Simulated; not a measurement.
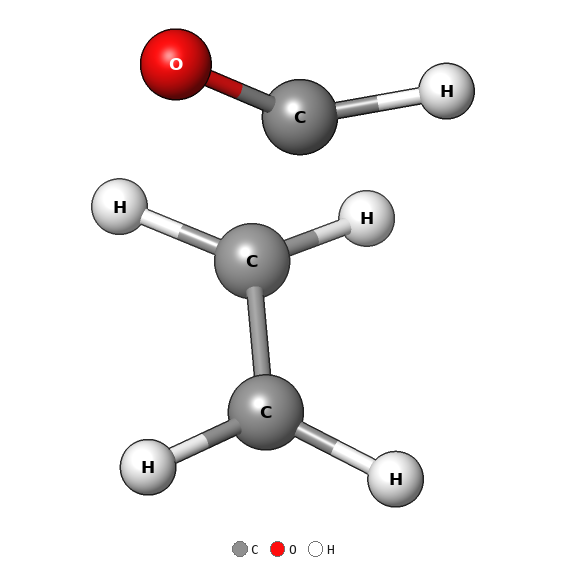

Every bond is drawn as one stick, whatever its order.

The species has charge +1 and is a spin singlet. Computed geometry: PBE0-D4/def2-TZVP optimisation. No frequency run is at hand to confirm it as a minimum.

Describe the molecule.

Formula C₃H₅O⁺. Judged by distances it falls into 2 fragments: C2H4, CHO. The point group is C1. Coordination, clear cases only: 1 C trigonal planar; 1 C bent.

The PBE0-D4/def2-TZVP run behind this (9 atoms in its input) took 46 s on 2 threads of Arm Neoverse V1. The host was shared, and the program was a development build.
